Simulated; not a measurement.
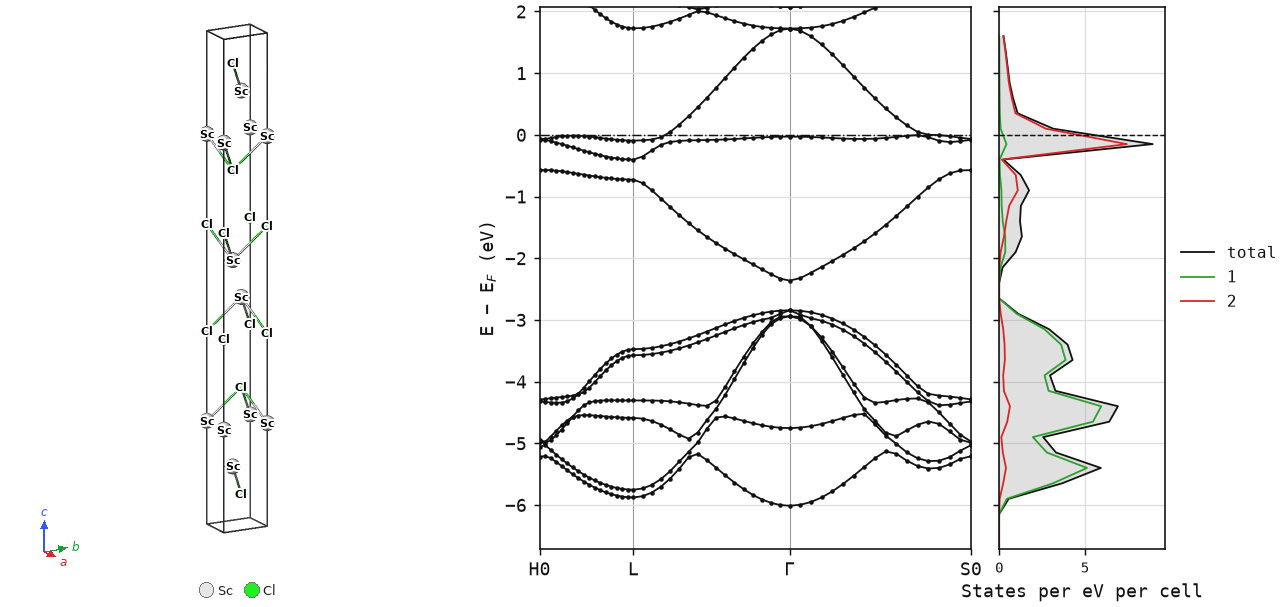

Band structure and density of states, beside the structure. Energies are counted from the Fermi level. The partial curves are projected on Löwdin-orthogonalised atomic shells.

System: ScCl, space group R-3m (No. 166), 4 atoms in the cell, a structure borrowed from another compound; a = 3.40 Å, b = 3.40 Å, c = 9.28 Å, α = 79.46°, β = 100.54°, γ = 120.00°.

Level of theory: DFT with r2SCAN, PAW plane waves, no spin polarisation, 11×11×4 k mesh, Fermi-Dirac smearing of 0.1 eV.

### Assign each number in the legend. The candidates: Cl 3p, Sc 3d.

1 is Cl 3p; 2 is Sc 3d.

### Does this material conduct, going by its bands?

A metal: bands cross the Fermi level along this path.

The structure was built from a prototype or by substitution, so it need not be a known phase. The atoms aren't at rest in this cell (largest force 2.3 eV/Å), so the relaxed material can differ. The run has no spin polarisation, and a density of states this high at the Fermi level may favour a magnetic state.

Run time: the run behind this (4 atoms in its input) took 46 s (wall time) on one thread (processor not recorded). The program was a development build.
